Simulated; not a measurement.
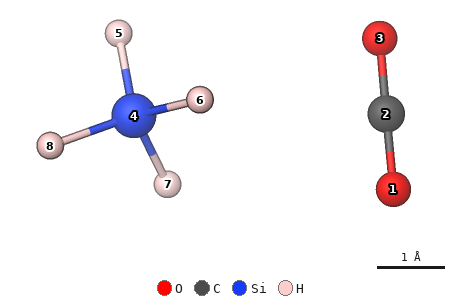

This is the input geometry for a relaxation of CH4O2Si (coarse preliminary run). A ball-and-stick model, seen at a tilt.

Level of theory: RKS PBE-D4/def2-SVP.

The input:
```yaml
crystal:
  periodic: [false, false, false]
  atoms:
    - {symbol: O, position_ang: [0.229000, -1.119000, -2.460600]}
    - {symbol: C, position_ang: [-0.101700, -0.028300, -2.361400]}
    - {symbol: O, position_ang: [-0.434900, 1.062400, -2.272300]}
    - {symbol: Si, position_ang: [0.061400, 0.017800, 1.422100]}
    - {symbol: H, position_ang: [-0.891400, 1.097800, 1.660000]}
    - {symbol: H, position_ang: [1.019600, 0.429600, 0.394000]}
    - {symbol: H, position_ang: [-0.655100, -1.168400, 0.957700]}
    - {symbol: H, position_ang: [0.773100, -0.292000, 2.660400]}
basis:
  gaussian: {orbitals: def2-SVP}
hamiltonian: {xc: pbe, dispersion: d4}
relax: {f_tol: 0.03, max_steps: 250}
```

Run as
```bash
dft run in.yaml --threads 4 --pin off --events-out ev --progress --plain --max-ram 9574MiB
```

Question: Predict the outcome.

Answer: After 21 accepted moves (25 points after the start) the energy has fallen by 0.198 eV. The largest force component goes from 3.4 to 0.00087 eV/Å. The line search rejected the trial steps at points 9, 14, 19, 21 of the run, counted from 0. The forces were under the threshold at step 8 (counted from 0), but the run went on from there. The atom that moves furthest after the best rigid fit is H6 (0.80 Å). By element the largest moves are H 0.80 Å, O 0.70 Å, C 0.25 Å, Si 0.15 Å. Among the contacts that change: Si4–H7 1.462 → 1.505 Å, Si4–H5 1.460 → 1.501 Å, C2–O3 1.144 → 1.175 Å, O1–C2 1.144 → 1.173 Å. Cost: 14 s on 4 threads of Arm Neoverse V2, with other jobs on the host.

The structure at the end:

```xyz
8

O    -0.3900   -1.2615   -2.7588
C    -0.2978   -0.1762   -2.3223
O    -0.2054    0.9103   -1.8840
Si    0.1788    0.1114    1.3923
H    -1.0059    1.0303    1.3142
H     1.4202    0.8344    0.9558
H    -0.0487   -1.0772    0.4975
H     0.3489   -0.3716    2.8054
```

After the run, drawn alike:

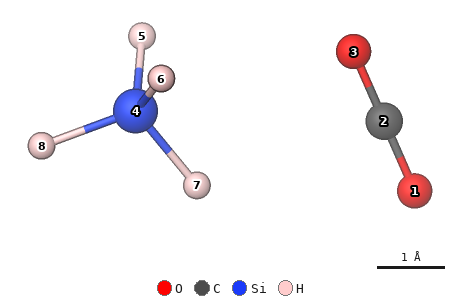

Limits of the set-up: the start holds two separate molecules, 3.0 Å apart at their closest, whose relative position is a soft coordinate.
